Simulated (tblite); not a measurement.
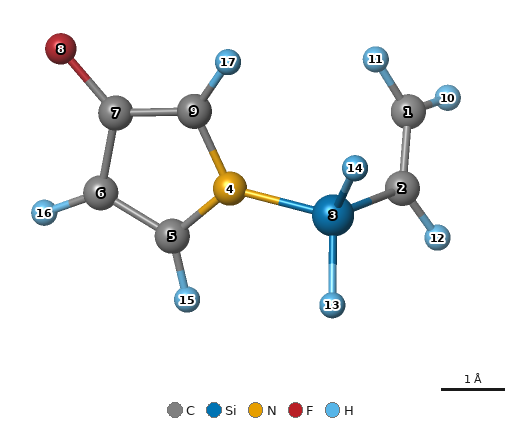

C$_{6}$H$_{8}$FNSi, before the relaxation. Style: ball-and-stick. Shown face on.

Level of theory: GFN2-xTB geometry optimisation, gas phase (tblite).

```xyz
17

C    -2.5511   -0.0643    1.2566
C    -2.3558    0.1851   -0.0387
Si   -0.8419    1.0978   -0.7061
N     0.6144    0.2718   -0.2209
C     1.2226   -0.7681   -0.8630
C     2.2697   -1.2366   -0.1424
C     2.2995   -0.4447    1.0263
F     3.1911   -0.5644    2.0391
C     1.2862    0.4522    0.9689
H    -3.4231   -0.6103    1.6180
H    -1.8759    0.2704    2.0171
H    -3.0876   -0.1820   -0.7398
H    -0.8361    1.0695   -2.1610
H    -0.7261    2.4490   -0.1589
H     0.8573   -1.0818   -1.8228
H     2.9456   -2.0282   -0.3787
H     0.9901    1.2207    1.6632
```

> What does the optimiser find from here?

The atom that moves furthest after the best rigid fit is H11 (1.41 Å). By element the largest moves are H 1.41 Å, C 0.43 Å, F 0.25 Å, Si 0.13 Å, N 0.06 Å. Near-neighbour distances that change, for instance: Si3–N4 1.743 → 1.757 Å, C1–H10 1.090 → 1.079 Å, N4–C9 1.378 → 1.369 Å, C7–F8 1.355 → 1.346 Å. Bond angles that change, for instance: C2–Si3–H13 110.3° → 112.5°. Among other motions, torsion angles change about C2–Si3 by about 60°. Over 84 geometry steps the energy falls by 0.074 eV.

History of the run:

```csv
step,"E − E(0), eV"
0,0.0000
1,-0.0141
2,-0.0187
3,-0.0195
4,-0.0199
5,-0.0202
6,-0.0203
7,-0.0203
8,-0.0204
9,-0.0204
10,-0.0205
14,-0.0207
18,-0.0210
22,-0.0217
26,-0.0239
29,-0.0267
33,-0.0314
37,-0.0386
41,-0.0502
45,-0.0594
49,-0.0653
53,-0.0674
57,-0.0695
61,-0.0711
65,-0.0726
68,-0.0735
72,-0.0738
76,-0.0740
80,-0.0740
84,-0.0741
```

The structure at the end:

```xyz
17

C    -2.3371   -0.4019    1.1024
C    -2.3631    0.5264    0.1562
Si   -0.8648    1.0991   -0.8299
N     0.5589    0.2648   -0.2269
C     1.2160   -0.7779   -0.8148
C     2.2371   -1.2000   -0.0156
C     2.1934   -0.3651    1.1213
F     3.0307   -0.4332    2.1725
C     1.1654    0.5166    0.9742
H    -3.2199   -0.7016    1.6463
H    -1.4230   -0.9042    1.3774
H    -3.3107    0.9982   -0.0750
H    -0.9487    0.7261   -2.2420
H    -0.6161    2.5304   -0.6415
H     0.9029   -1.1467   -1.7708
H     2.9335   -1.9922   -0.1992
H     0.8243    1.2973    1.6222
```

The end point in the same view:

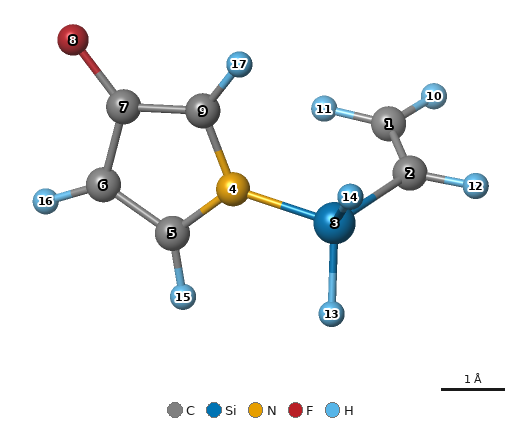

Time and hardware: the GFN2-xTB geometry optimisation behind this (17 atoms in its input) took 0.52 s on one thread of Arm Neoverse V2, with a peak memory of 0.18 GiB. The host was shared with other jobs.
